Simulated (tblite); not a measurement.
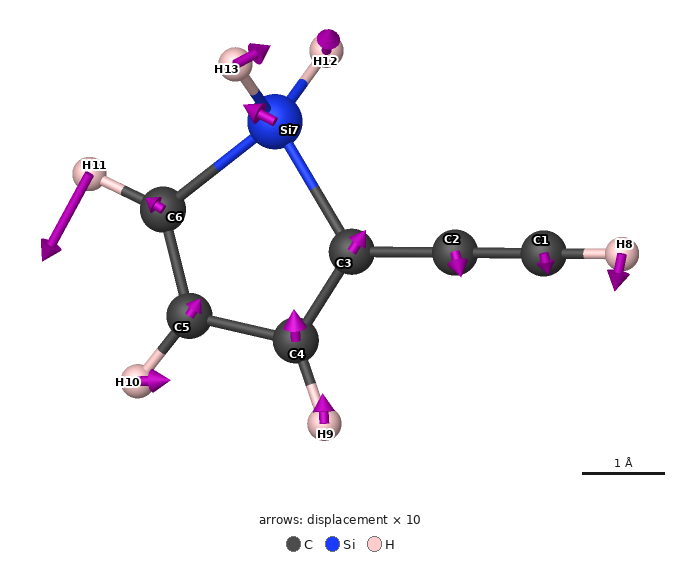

This is a relaxation of C$_{6}$H$_{6}$Si. The starting structure is drawn; purple arrows show the displacements, magnified 10 times. The two geometries are superimposed by the best rigid fit.

A ball-and-stick model, seen from a free direction.

Method: GFN2-xTB geometry optimisation, gas phase in tblite 0.8.0. 

Question: Which element moves most?

Answer: Hydrogen: up to 0.13 Å, against 0.05 Å for silicon.

Question: What did the optimiser do to the structure, and how much energy did it gain?

Answer: Over 34 geometry steps the energy falls by 1.97 kcal/mol. The largest move after the best rigid fit is that of H11, 0.13 Å. By element the largest moves are H 0.13 Å, Si 0.05 Å, C 0.04 Å. Some distances before and after: Si7–H13 1.497 → 1.463 Å, C3–Si7 1.877 → 1.904 Å, Si7–H12 1.479 → 1.463 Å, C1–H8 1.064 → 1.049 Å. Among the angles between lasting bonds that change: Si7–C6–H11 121.6° → 128.0°, C5–C6–H11 127.6° → 122.3°, C2–C3–Si7 122.5° → 126.4°. Cost: 0.21 s on 1 thread of Intel(R) Xeon(R) Platinum 8488C, on a shared host.
